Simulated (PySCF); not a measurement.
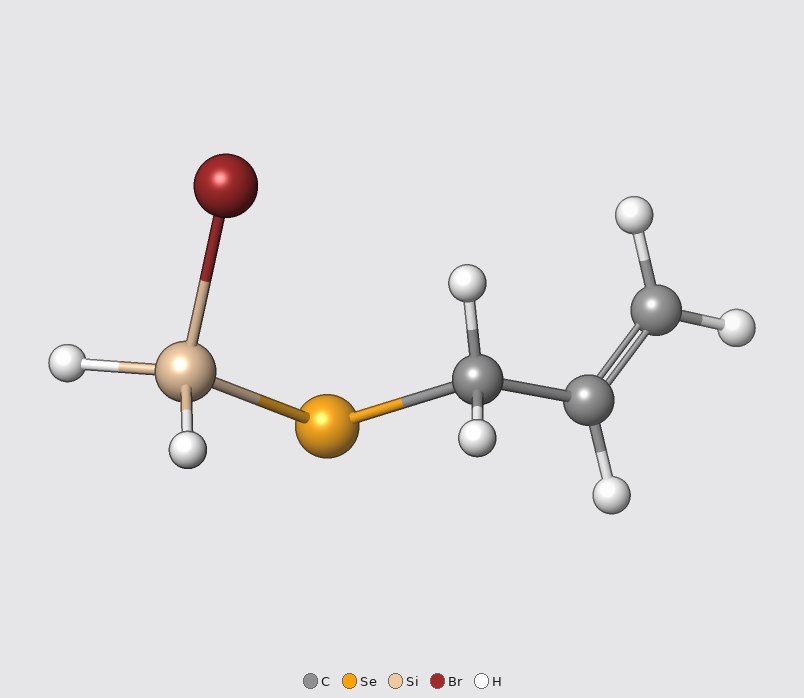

Multiple sticks mark multiple bonds (one Kekulé form).

The computed structure is the end point of a GFN2-xTB optimisation. No frequency run is at hand to confirm it as a minimum.

Give the formula.

Answer. C3H7BrSeSi, 13 atoms: 3 carbon, 7 hydrogen, 1 bromine, 1 selenium and 1 silicon.

Give a SMILES string for it.

Answer. C=CC[Se][SiH2]Br

Count the bonded pairs by element.

Answer. 5 C–H, 2 C–C, 2 Si–H, 1 C–Se, 1 Se–Si, 1 Br–Si.

More results for the same structure follow; atom numbers are the same in all pictures, views and colours differ.

### Geometry

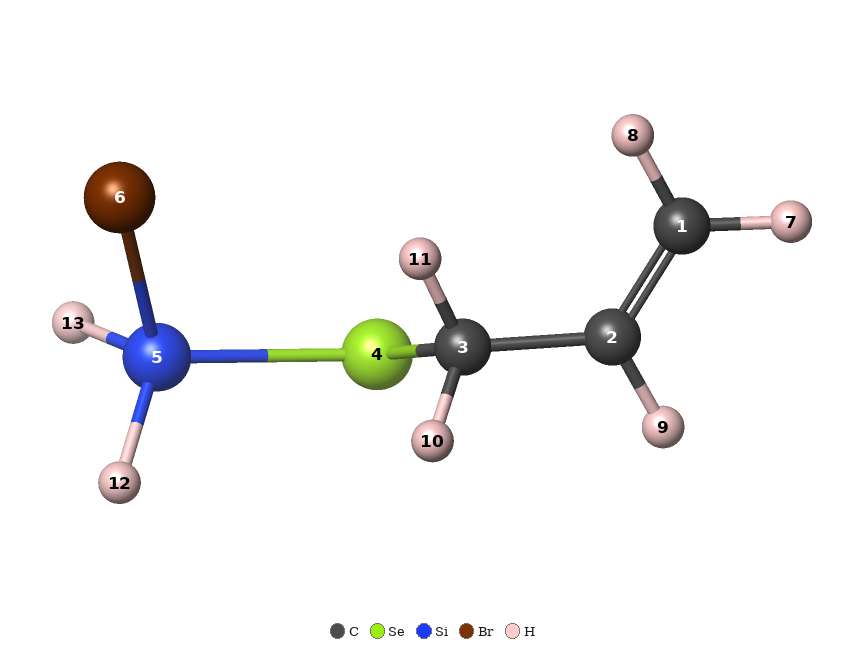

No frequency run is at hand to confirm it as a minimum.

Describe the coordination of atom 1.

Answer. C1 has 3 neighbours (C2 at 1.32, H7 at 1.08, H8 at 1.08 Å); the arrangement is trigonal planar.

How are the neighbours of atom 3 arranged?

Answer. C3 has 4 neighbours (C2 at 1.48, Se4 at 2.01, H10 at 1.09, H11 at 1.09 Å); the arrangement is tetrahedral.

How are the neighbours of atom 5 arranged?

Answer. Si5 has 4 neighbours (Se4 at 2.27, Br6 at 2.22, H12 at 1.46, H13 at 1.45 Å); the arrangement is tetrahedral.

How are the neighbours of atom 2 arranged?

Answer. C2 has 3 neighbours (C1 at 1.32, C3 at 1.48, H9 at 1.08 Å); the arrangement is trigonal planar.

What is the dihedral angle C3–Se4–Si5–Br6?

Answer. 47° in size, that is gauche.

### Dipole moment

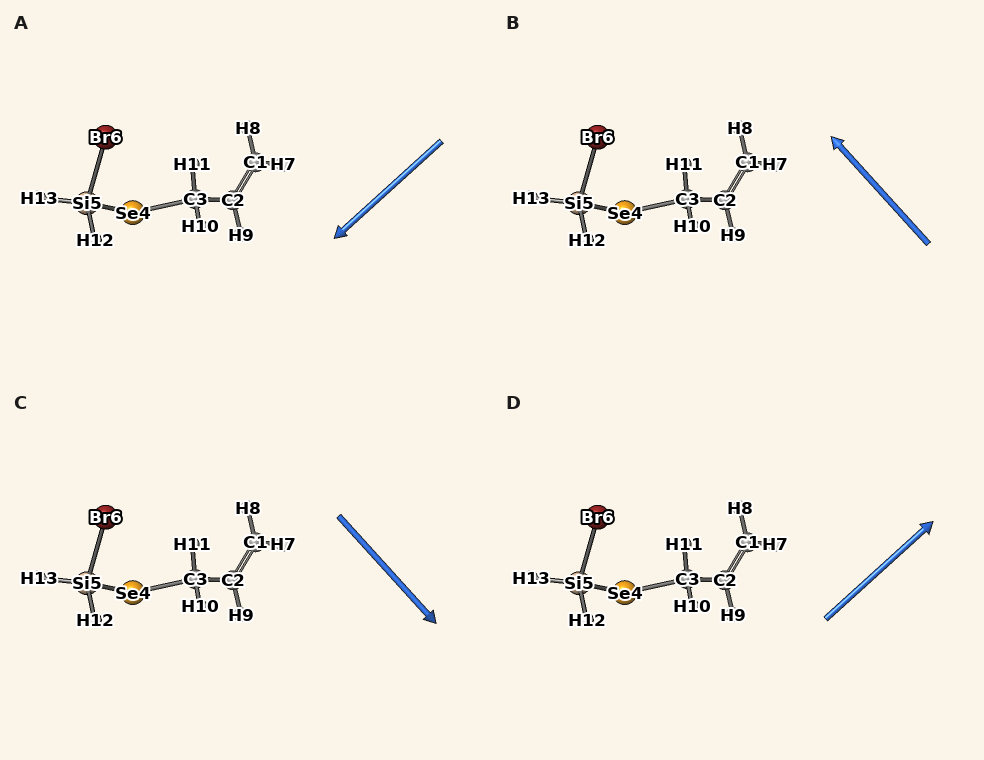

The same molecule four times, each with an arrow. No frequency run is at hand to confirm it as a minimum. Method: CAM-B3LYP/def2-SVPD, gas phase (PySCF 2.14.0).

Which arrow points along the dipole moment, from the negative to the positive end?

Answer. C. The dipole moment is 1.24 D; it points from the side of Br6, H13 to the side of H9 (the outermost atoms at the two ends).

### Polarisability

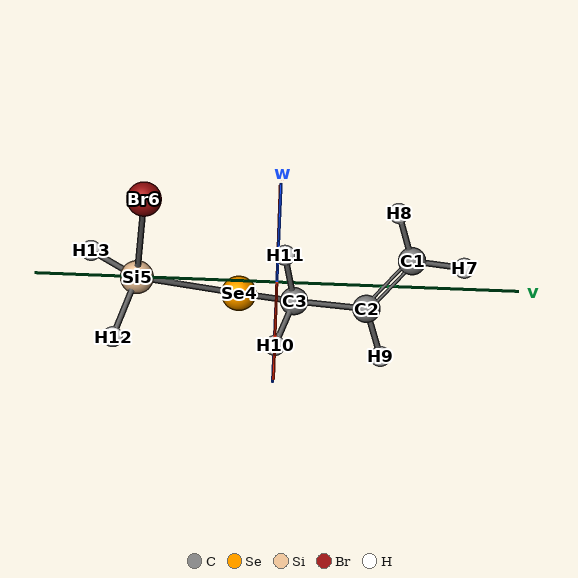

The lines u, v and w are the principal axes of the static dipole polarisability. No frequency run is at hand to confirm it as a minimum. Method: CAM-B3LYP/def2-SVPD (PySCF 2.14.0).

Along which axis is the molecule most polarisable, and along which least?

Answer. Most along v (close to the long direction C1···Br6), least along u.

Give the three principal values.

Answer. u 89.1, v 143.1, w 113.5 bohr³; mean 115.2, anisotropy 46.8 bohr³.

### Excitation

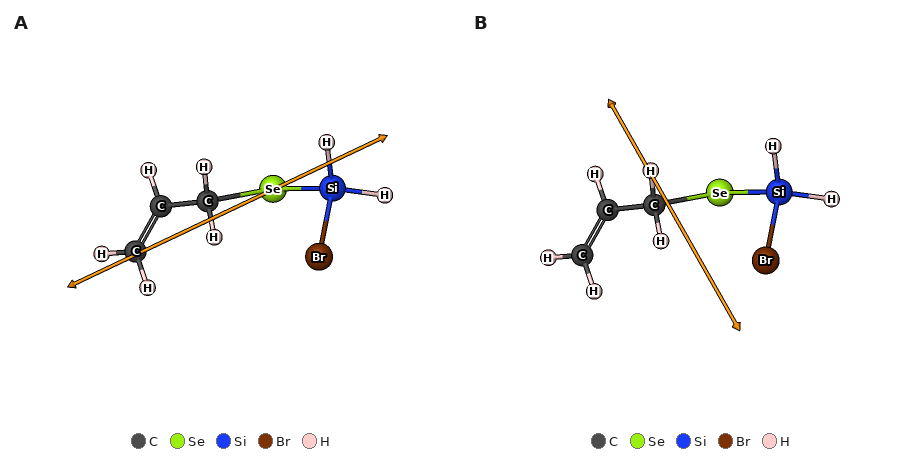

The double arrows show the directions of two transition dipoles from the ground state (lengths mean nothing). No frequency run is at hand to confirm it as a minimum. Level of theory: TDDFT CAM-B3LYP/def2-SVPD, vertical, gas phase, core orbitals frozen in the response (PySCF 2.14.0).

One belongs to singlet state 5 and one to singlet state 6. Which is which?

Answer. A: state 5, 6.44 eV (193 nm), oscillator strength 0.20, mainly HOMO−1 → LUMO (weight 0.81).
B: state 6, 6.50 eV (191 nm), oscillator strength 0.032, mainly HOMO → LUMO+3 (weight 0.82).

The geometry is semi-empirical. Around Br, Se, Si such bond lengths and angles can be off by a tenth of an ångström or more and by several degrees, and values that hang on the shape move with them.

Cost: the TDDFT CAM-B3LYP/def2-SVPD run behind this (13 atoms in its input) needed 1.8 min on one thread of Arm Neoverse N1, with a peak memory of 1 GiB. The host was shared with other jobs, which can slow a run.
